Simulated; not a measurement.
## Single-point calculation, with input and output: C3H5FSn

C3H5FSn, multiplicity 3, SMILES C#[C][SnH]([CH3])[F], computed with HF/3-21G, UHF.

The geometry is that of the parent species in another charge or spin state. The geometry comes from this level: PBE0-D4/def2-TZVP.

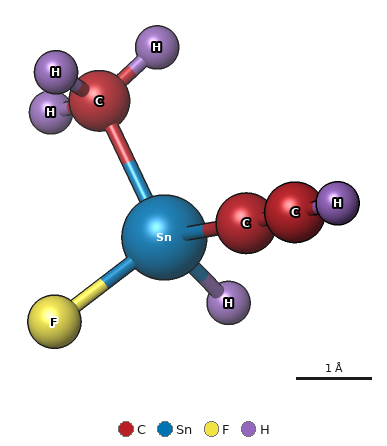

Figure 1. The input geometry (ball-and-stick view, seen at a tilt). Sticks mark near contacts. Bond lengths as drawn: C–C 1.21 Å, C–H 1.07 to 1.09 Å, C–Sn 2.08 to 2.12 Å, F–Sn 1.93 Å and H–Sn 1.70 Å.

**Input file**
```yaml
crystal:
  periodic: [false, false, false]
  atoms:
    - {symbol: C, position_ang: [0.319200, 2.495500, -1.344700]}
    - {symbol: C, position_ang: [0.112500, 1.338700, -1.071900]}
    - {symbol: Sn, position_ang: [-0.277500, -0.631900, -0.543900]}
    - {symbol: C, position_ang: [-0.036600, -0.944900, 1.536200]}
    - {symbol: F, position_ang: [1.132800, -1.646700, -1.373900]}
    - {symbol: H, position_ang: [0.508800, 3.514800, -1.594400]}
    - {symbol: H, position_ang: [-1.705700, -1.185800, -1.281400]}
    - {symbol: H, position_ang: [-0.782500, -0.373400, 2.088900]}
    - {symbol: H, position_ang: [-0.147900, -2.004500, 1.763200]}
    - {symbol: H, position_ang: [0.960000, -0.612800, 1.824900]}
basis:
  gaussian: {orbitals: 3-21G-spherical.json}
magnetization: {spin_polarized: true, initial_magnetization: 2}
hamiltonian: {xc: hf}
accuracy: high
output: {orbitals: {seedname: orbitals}}
```

Machine: 1 thread of Arm Neoverse V2, 24 GiB of memory available, shared host.

Run as:
```bash
dft run in.yaml --threads 1 --pin off --max-ram 2610MiB --events-out events.jsonl --progress --plain --runs-dir runs
```

**Log**
```
Functional definition: HF
  name "HF"
  exchange = exact_x
  correlation = 0
1688 factors; integrals over basis functions are off by at most 1.6e-8 eV
mean field evaluation 1: about -168999.8787 eV, gradient 2.6e1 eV
mean field evaluation 2: about -168999.9262 eV, gradient 2.6e1 eV
mean field evaluation 4: about -169004.5431 eV, gradient 4.0e0 eV
mean field evaluation 8: about -169005.7427 eV, gradient 5.7e-1 eV
mean field evaluation 16: about -169006.3033 eV, gradient 1.2e0 eV
mean field evaluation 32: about -169006.4803 eV, gradient 3.8e-8 eV
mean field evaluation 64: about -169006.4542 eV, gradient 6.7e-2 eV
mean field evaluation 96: about -169006.4128 eV, gradient 1.4e0 eV
mean field evaluation 128: about -169005.7196 eV, gradient 3.9e-1 eV
mean field evaluation 160: about -169003.3228 eV, gradient 1.8e0 eV
mean field evaluation 192: about -169005.7243 eV, gradient 1.2e-2 eV
mean field -169006.48025606 eV, -6210.8735927035 hartree, gradient 3.8e-8 eV, S^2 2.016140; 3 other end points of the search recorded, 0 dependent functions left out
reference -169006.48025606 eV, -6210.8735927035 hartree; 42, 40 occupied and 35, 37 virtual orbitals, 1688 factors
Total energy: -169006.48025606 eV, -6210.8735927035 hartree
```

**Key numbers**

- outcome: converged
- total energy: −6210.873593 hartree
- basis functions: 77
- ⟨S²⟩: 2.016
- SCF solution under orbital rotations: stable
- HOMO (either spin): −6.03 eV
- LUMO (either spin): 0.31 eV
- wall time: 20 s
- peak memory: 0.35 GiB
